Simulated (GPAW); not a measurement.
# Where the electrons go in ScGa₃

ScGa₃ in the cubic space group Pm3̄m, a = 4.117 Å. The map shows the electron density less that of free, spherical, neutral atoms set at the same places, in a plane through a Ga atom and its nearest neighbour. It comes from a density by PBE in GPAW (a 450 eV cutoff and 6 × 6 × 6 k-points). The geometry is the one relaxed with PBE. Red marks more electrons than in the free atoms, blue fewer; grey discs hide the 0.65 Å about each nucleus in or near the plane.

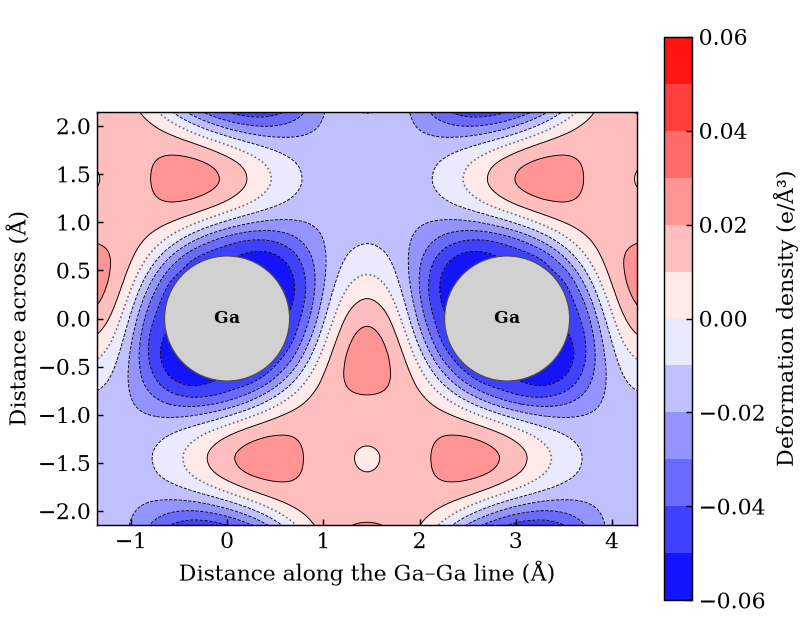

The two atoms are 2.91 Å apart, and the deformation density between them is highest about halfway, at 0.020 e/Å³. There is no strong ridge between the nuclei, as is usual for metals, whose bonding electrons are spread over the whole crystal. Counted over the region closer to an atom than to any other, the charges are Ga −0.01 e and Sc +0.03 e (positive where electrons were lost). In the whole cell, more than half an ångström from the nuclei, the deformation density runs from −0.061 to 0.060 e/Å³.

Unless a measurement is named, the values are calculated.

Measured cost: 12 s on 4 MPI ranks of Arm Neoverse N1, shared host (GPAW, SCF and density, PBE, ScGa3, 4 atoms, k-mesh 6×6×6, cutoff 450 eV).
